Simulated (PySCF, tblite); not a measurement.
**C3H8O2SeSi: geometry, infrared bands and NMR shifts**

What infrared bands and NMR shifts should C3H8O2SeSi (`O[SiH](O)[Se]C1CC1`) show?

The runs use tblite 0.8.0 and PySCF 2.14.0, with density-fitted response routines of our own; the level of theory stands in each step. All values are computed, except where a source is named. Atoms are numbered from 0 throughout.

## Step 1: The starting structure

15 atoms, charge 0, multiplicity 1; geometry from: force field or distance geometry start.

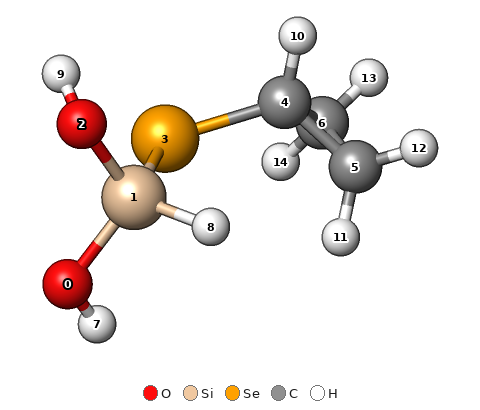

The starting geometry (oxygen red, silicon light orange, selenium orange, carbon grey, hydrogen white), atoms numbered; sticks join atoms by distance.

## Step 2: Geometry optimisation with GFN2-xTB

The job: settings as JSON, then the geometry in Å.

```
{"job": {"kind": "relax", "xc": "GFN2-xTB", "basis": "xTB"}, "charge": 0, "multiplicity": 1}
O      3.007800     1.619700     0.042300
Si     2.186200     0.154000     0.427800
O      3.291400    -1.181700     0.341300
Se     0.523900    -0.066100    -1.081900
C     -1.127800    -0.726400    -0.296700
C     -1.957300     0.140500     0.590800
C     -2.353900    -0.018100    -0.869500
H      2.344200     2.375900     0.037100
H      1.715600     0.208600     1.833600
H      3.164900    -1.710400    -0.474200
H     -1.212900    -1.835200    -0.250400
H     -1.611600     1.171500     0.852300
H     -2.552300    -0.365200     1.372900
H     -3.283800    -0.593500    -1.010600
H     -2.138600     0.834500    -1.536700
```

On the command line:

```sh
$ OMP_NUM_THREADS=1 python probes_run.py task.json out
```

This one command runs all jobs of the session in turn.

What it wrote:

```text
step      E/eV     max force
  0    -642.22480    2.652
  1    -642.59048    1.756
  2    -642.76127    1.319
  3    -642.78703    0.606
  4    -642.81224    0.453
  5    -642.84009    0.578
  6    -642.86142    0.431
  7    -642.87305    0.285
  8    -642.87991    0.206
  9    -642.88562    0.243
 10    -642.88983    0.207
 11    -642.89375    0.169
 12    -642.89854    0.227
 13    -642.90615    0.359
 14    -642.91798    0.441
 15    -642.93193    0.333
 16    -642.94422    0.235
 17    -642.95307    0.229
 18    -642.96161    0.242
 19    -642.97172    0.241
 20    -642.97868    0.442
 21    -642.98540    0.308
 22    -642.99258    0.218
 23    -643.00064    0.197
 24    -643.00544    0.257
 25    -643.01069    0.180
 26    -643.01384    0.355
 27    -643.01774    0.148
 28    -643.02125    0.135
 29    -643.02667    0.136
 30    -643.02832    0.126
 31    -643.02951    0.114
 32    -643.03053    0.098
 33    -643.03177    0.095
 34    -643.03340    0.106
 35    -643.03506    0.134
 36    -643.03677    0.121
 37    -643.03813    0.084
 38    -643.03900    0.176
 39    -643.03977    0.075
 40    -643.04033    0.055
 41    -643.04092    0.046
 42    -643.04119    0.052
 43    -643.04165    0.055
 44    -643.04200    0.046
 45    -643.04241    0.046
 46    -643.04280    0.047
 47    -643.04323    0.050
 48    -643.04370    0.052
 49    -643.04421    0.057
 50    -643.04463    0.047
 51    -643.04489    0.037
 52    -643.04505    0.045
 53    -643.04517    0.047
 54    -643.04532    0.044
 55    -643.04552    0.036
 56    -643.04575    0.033
 57    -643.04601    0.049
 58    -643.04627    0.059
 59    -643.04657    0.058
 60    -643.04689    0.061
 61    -643.04723    0.055
 62    -643.04755    0.048
 63    -643.04786    0.056
 64    -643.04824    0.071
 65    -643.04873    0.078
 66    -643.04925    0.065
 67    -643.04969    0.054
 68    -643.05008    0.081
 69    -643.05047    0.066
 70    -643.05122    0.063
 71    -643.05176    0.065
 72    -643.05275    0.083
 73    -643.05372    0.086
 74    -643.05470    0.066
 75    -643.05531    0.096
 76    -643.05602    0.070
 77    -643.05724    0.076
 78    -643.05932    0.116
 79    -643.06131    0.125
 80    -643.06343    0.171
 81    -643.06428    0.194
 82    -643.06638    0.103
 83    -643.06738    0.147
 84    -643.06902    0.085
 85    -643.06999    0.082
 86    -643.07060    0.086
 87    -643.07131    0.085
 88    -643.07246    0.066
 89    -643.07348    0.067
 90    -643.07399    0.088
 91    -643.07443    0.072
 92    -643.07482    0.054
 93    -643.07514    0.042
 94    -643.07537    0.032
 95    -643.07556    0.025
 96    -643.07564    0.019
 97    -643.07568    0.016
 98    -643.07571    0.017
 99    -643.07575    0.017
100    -643.07578    0.010
101    -643.07580    0.009
```

Hardware: 1 thread of Arm Neoverse N1, shared host.

Along the way: (not every step is listed)

```tsv
step	energy from step 0 (eV)	largest force (eV/Å)
0	0.0000	2.6519
1	-0.3657	1.7556
2	-0.5365	1.3186
3	-0.5622	0.6056
4	-0.5874	0.4534
5	-0.6153	0.5781
6	-0.6366	0.4314
7	-0.6483	0.2846
8	-0.6551	0.2058
16	-0.7194	0.2351
24	-0.7806	0.2566
32	-0.8057	0.0979
40	-0.8155	0.0550
48	-0.8189	0.0520
56	-0.8210	0.0328
64	-0.8234	0.0710
72	-0.8279	0.0828
80	-0.8386	0.1709
88	-0.8477	0.0661
96	-0.8508	0.0187
97	-0.8509	0.0157
98	-0.8509	0.0175
99	-0.8510	0.0172
100	-0.8510	0.0103
101	-0.8510	0.0090
```

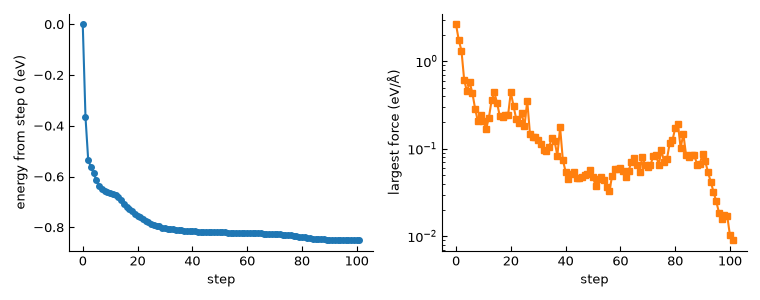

Energy and largest force along the relaxation.

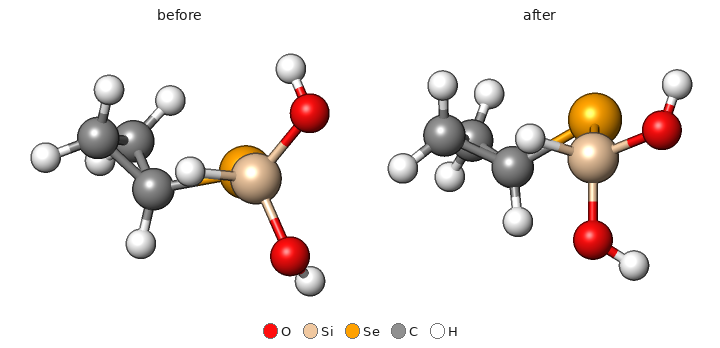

Before and after, at one scale.

Distances of close pairs at the start and the end, largest changes first:

```tsv
bond	before (Å)	after (Å)	change (Å)
Si1–O2	1.736	1.612	-0.124
O0–Si1	1.724	1.621	-0.103
O0–H7	1.006	0.953	-0.053
C5–H11	1.118	1.080	-0.038
C4–C6	1.527	1.494	-0.034
Si1–Se3	2.256	2.290	+0.034
Si1–H8	1.483	1.450	-0.034
C4–H10	1.113	1.083	-0.031
```

The next job starts from the end point, and lists it.

## Step 3: Vibrational analysis with GFN2-xTB

The job: settings as JSON, then the geometry in Å.

```
{"job": {"kind": "ir", "xc": "GFN2-xTB", "basis": "xTB"}, "charge": 0, "multiplicity": 1}
O      3.290270     1.155089     0.034722
Si     1.947407     0.338001     0.429926
O      2.312881    -1.230299     0.505099
Se     0.383436     0.773641    -1.185329
C     -0.965210    -0.438418    -0.483638
C     -1.887938     0.020795     0.598899
C     -2.407038    -0.195691    -0.788212
H      3.241659     2.056093    -0.271725
H      1.424671     0.627839     1.750680
H      2.913262    -1.626894    -0.122229
H     -0.602156    -1.457871    -0.456460
H     -1.802574     1.039350     0.947477
H     -2.153938    -0.684090     1.372706
H     -3.039100    -1.049176    -0.984927
H     -2.660046     0.679621    -1.368901
```

What it wrote:

```text
mode    cm-1     km/mol
  1      29.7      0.99
  2      35.7      0.99
  3      77.1      2.24
  4     158.3     55.09
  5     173.3     21.55
  6     208.3     45.09
  7     258.3     15.57
  8     267.7     54.34
  9     288.8      9.74
 10     316.4     50.14
 11     378.3    114.90
 12     519.7      2.08
 13     632.3    158.55
 14     670.4    134.98
 15     790.0    330.84
 16     796.9      0.28
 17     817.2    247.99
 18     828.4      4.08
 19     882.6    280.08
 20     960.9    207.15
 21     970.0      3.75
 22     978.2      6.29
 23    1028.3      1.64
 24    1065.0      1.63
 25    1070.3      2.23
 26    1082.6      0.18
 27    1147.1      0.19
 28    1207.6     56.46
 29    1316.5      7.99
 30    1430.0      1.31
 31    1472.7      5.24
 32    2351.1    225.39
 33    3026.0     18.24
 34    3077.8     11.22
 35    3080.1     19.89
 36    3082.8      2.67
 37    3100.2     48.91
 38    3648.9     40.24
 39    3682.2     36.01
```

Hardware: 1 thread of Arm Neoverse N1, shared host.

The strongest bands and the atoms that carry them (share of the mass-weighted mode):

```tsv
cm⁻¹	km/mol	atoms
378	114.9	Si1 57 %, Se3 20 %
632	158.6	H8 89 %
670	135.0	H8 86 %
790	330.8	H9 63 %, O2 16 %
817	248.0	H7 82 %
883	280.1	O0 40 %, Si1 30 %, O2 15 %, H9 13 %
961	207.2	Si1 44 %, O2 33 %, O0 14 %
2351	225.4	H8 97 %
```

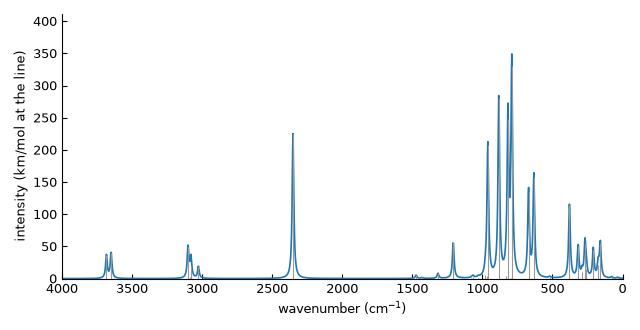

The infrared spectrum from these modes, unscaled. Lines are broadened to a width of 14 cm⁻¹ (Lorentzian).

## Step 4: NMR shieldings: PBE0/pcSseg-1

Settings changed since step 3:

```diff
@@ -1,2 +1,2 @@
-{"job": {"kind": "ir", "xc": "GFN2-xTB", "basis": "xTB"}, "charge": 0, "multiplicity": 1}
+{"job": {"kind": "nmr", "xc": "PBE0", "basis": "pcSseg-1"}, "charge": 0, "multiplicity": 1}
 O      3.290270     1.155089     0.034722
```

Method: GIAO PBE0/pcSseg-1 NMR shielding, non-relativistic, gas phase.

What it wrote:

```text
coarse grid: 59424 points
cycle   1  E = -2959.5325040990  dE =  5.039e-02  |g| = 1.162e+00  |ddm| = 3.684e+00
cycle   2  E = -2959.3294921296  dE =  2.030e-01  |g| = 1.477e+00  |ddm| = 1.644e+00
cycle   3  E = -2959.7017749613  dE = -3.723e-01  |g| = 1.978e-01  |ddm| = 1.209e+00
cycle   4  E = -2959.7088257862  dE = -7.051e-03  |g| = 3.187e-02  |ddm| = 1.869e-01
cycle   5  E = -2959.7090055146  dE = -1.797e-04  |g| = 1.524e-02  |ddm| = 4.690e-02
cycle   6  E = -2959.7090629715  dE = -5.746e-05  |g| = 2.172e-03  |ddm| = 1.633e-02
cycle   7  E = -2959.7090638131  dE = -8.416e-07  |g| = 1.235e-03  |ddm| = 3.243e-03
final grid: 124016 points
cycle   8  E = -2959.7091205895  dE =  3.651e-07  |g| = 1.814e-03  |ddm| = 3.051e-03
cycle   9  E = -2959.7091195997  dE =  9.898e-07  |g| = 2.730e-03  |ddm| = 4.014e-03
cycle  10  E = -2959.7091213558  dE = -1.756e-06  |g| = 1.206e-04  |ddm| = 2.396e-03
cycle  11  E = -2959.7091213593  dE = -3.436e-09  |g| = 1.344e-05  |ddm| = 1.336e-04
cycle  12  E = -2959.7091213593  dE = -2.910e-11  |g| = 4.921e-06  |ddm| = 1.734e-05
converged SCF energy = -2959.7091213593

GIAO shielding tensors (ppm)
atom      isotropic    diamagn.    paramagn.     s11        s22        s33       span
  0 O      281.282     386.074    -104.793    246.266    285.230    312.350     66.084
  1 Si     366.174     878.547    -512.373    336.392    372.179    389.951     53.559
  2 O      274.028     388.352    -114.324    251.657    268.591    301.837     50.180
  3 Se    1747.137    3004.379   -1257.242   1419.578   1674.667   2147.167    727.589
  4 C      174.671     248.145     -73.473    143.300    158.123    222.591     79.291
  5 C      175.084     251.648     -76.564    132.579    177.302    215.371     82.792
  6 C      179.765     255.929     -76.164    144.520    178.960    215.815     71.295
  7 H       29.968      31.164      -1.196     21.407     25.968     42.529     21.122
  8 H       26.029      30.543      -4.514     21.613     24.601     31.873     10.260
  9 H       29.431      30.229      -0.798     22.338     23.358     42.596     20.258
 10 H       29.743      32.465      -2.722     20.567     28.672     39.991     19.425
 11 H       31.262      31.764      -0.502     25.402     29.534     38.850     13.448
 12 H       30.770      31.031      -0.261     25.242     25.874     41.194     15.952
 13 H       30.894      30.683       0.212     24.648     26.288     41.747     17.098
 14 H       31.212      31.951      -0.739     24.537     29.531     39.569     15.032
```

Run time: 67 s. Hardware: 1 thread of Arm Neoverse N1, shared host; peak memory 0.78 GiB.

Shifts follow as δ = σ(reference) − σ, with reference shieldings (ppm) from runs at the same level and on the same kind of geometry: 1H TMS 31.72, 13C TMS 186.9, 29Si TMS 349.2, 17O H2O 336.1, 77Se Me2Se 1758. The references are single molecules in the gas phase, so shifts against H2O, NH3, PH3, H3PO4 or CFCl3 are not on the usual liquid scales and can be off by tens of ppm. Atoms listed in one row are averaged.

```tsv
atoms	environment	σ (ppm)	δ (ppm)
C4	three-membered-ring carbon	174.7	12.3
C5, C6	three-membered-ring carbon	177.4	9.5
H8	hydrogen on a silicon bonded to 2 O, Se	26.03	5.69
H7, H9	hydrogen on an oxygen bonded to Si	29.70	2.02
H10	hydrogen on a three-membered-ring carbon	29.74	1.97
H12, H13	hydrogen on a three-membered-ring carbon	30.83	0.88
H11, H14	hydrogen on a three-membered-ring carbon	31.24	0.48
O0, O2	oxygen bonded to Si, H	277.7	58.4
Si1	silicon bonded to 2 O, Se, H	366.2	-17.0
Se3	selenium bonded to C, Si	1747	11
```

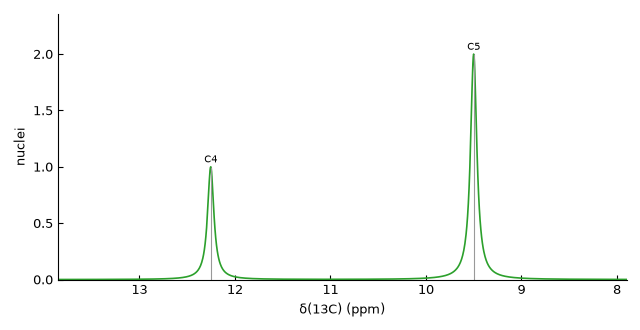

13C lines at the computed shifts, without couplings. Lines are broadened to a width of 0.08 ppm (Lorentzian).

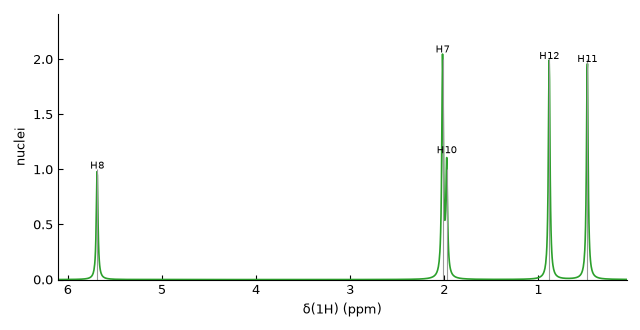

1H lines at the computed shifts, without couplings. Lines are broadened to a width of 0.02 ppm (Lorentzian).

Charges from the same density, by scheme (e):

```tsv
atoms	Mulliken	IAO	Hirshfeld	ESP fit
O0, O2	-0.54	-0.79	-0.31	-0.62
Si1	1.09	1.22	0.41	0.61
Se3	-0.36	-0.17	-0.08	-0.30
C4	-0.37	-0.25	-0.06	0.02
C5, C6	-0.17	-0.29	-0.09	-0.30
```

Mulliken charges:

O0 -0.55; Si1 1.09; O2 -0.54; Se3 -0.36; C4 -0.37; C5 -0.17; C6 -0.17; H7 0.25; H8 -0.14; H9 0.25; H10 0.16; H11 0.14; H12 0.14; H13 0.14; H14 0.14

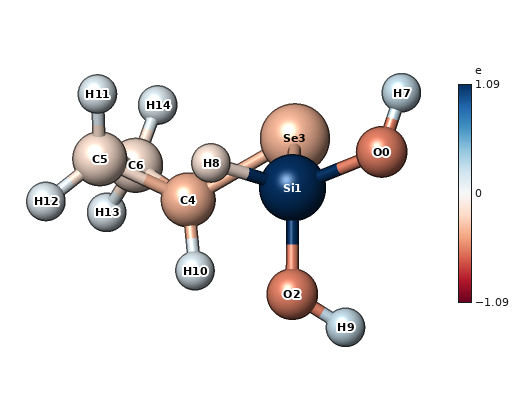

Mulliken charges, as colours on the atoms.

Mayer bond orders: O0–Si1 1.03, Si1–O2 1.06, Si1–Se3 0.88, Se3–C4 1.01, C4–C5 0.91, C5–C6 0.98, C6–C4 0.94.

Ring of atoms C4, C5, C6: NICS(0) -43.6, NICS(1) -8.5, NICS(1)zz -22.1 ppm (means of both faces).

In rings of three or four atoms NICS is ruled by the nearby σ bonds, so it says little on aromaticity.

The fields below are evaluated on a grid from the run's orbitals.

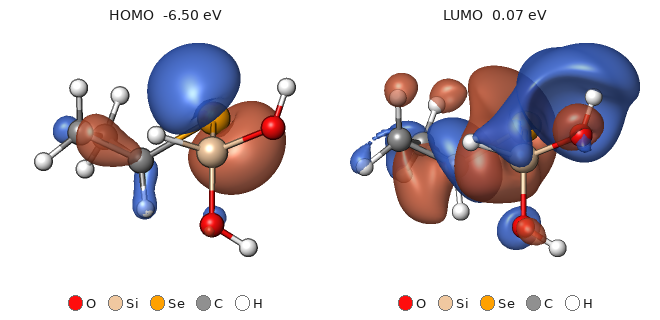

Frontier orbitals at PBE0/pcSseg-1; each surface holds 70 % of the orbital's density, blue and red mark the sign.

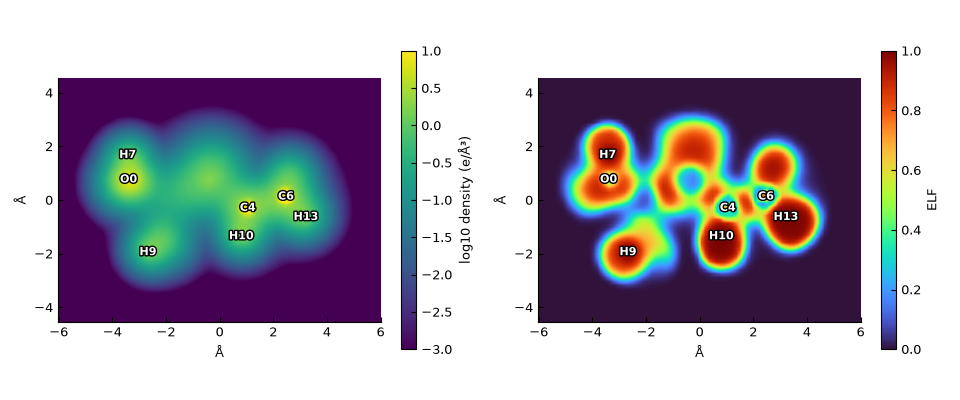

Density (left) and ELF (right) in a plane through or near 7 of the atoms.

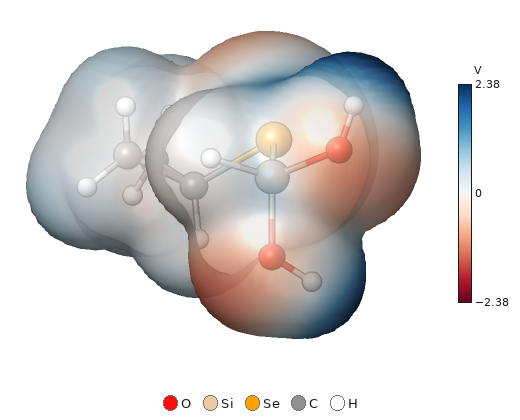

Electrostatic potential on the surface of density 0.002 e/bohr³; red is low, blue high. It runs from -1.22 V near O2 to 2.38 V near H7.

## Step 5: Results

```
                                                               quantity                             value
                              strongest single infrared mode (GFN2-xTB)              790 cm⁻¹, 331 km/mol
                                           zero-point energy (GFN2-xTB)                     67.1 kcal/mol
13C shifts against TMS (PBE0/pcSseg-1, means over atoms taken as alike)                     12.3, 9.5 ppm
 1H shifts against TMS (PBE0/pcSseg-1, means over atoms taken as alike)  5.69, 2.02, 1.97, 0.88, 0.48 ppm
17O shifts against H2O (PBE0/pcSseg-1, means over atoms taken as alike)                          58.4 ppm
                                29Si shifts against TMS (PBE0/pcSseg-1)                         -17.0 ppm
                              77Se shifts against Me2Se (PBE0/pcSseg-1)                            11 ppm
                                  surface potential, least and greatest                -1.22 V and 2.38 V
```

In words: The optimisation took 101 steps and gained 0.851 eV; among the close pairs (by a distance rule), Si1–O2 changed most, from 1.736 to 1.612 Å. No mode is imaginary among the 39: a minimum at this level. The strongest single mode, at 790 cm⁻¹, moves mainly H9. GFN2-xTB is a fitted tight-binding method: band positions and strengths are rough. Its intensities can rank the bands wrongly. At PBE0/pcSseg-1: Shielding is most anisotropic at Se3 (span 728 ppm, paramagnetic term -1257 ppm). Spin-orbit coupling is left out, which matters for shieldings and couplings at and beside the heavy atoms.
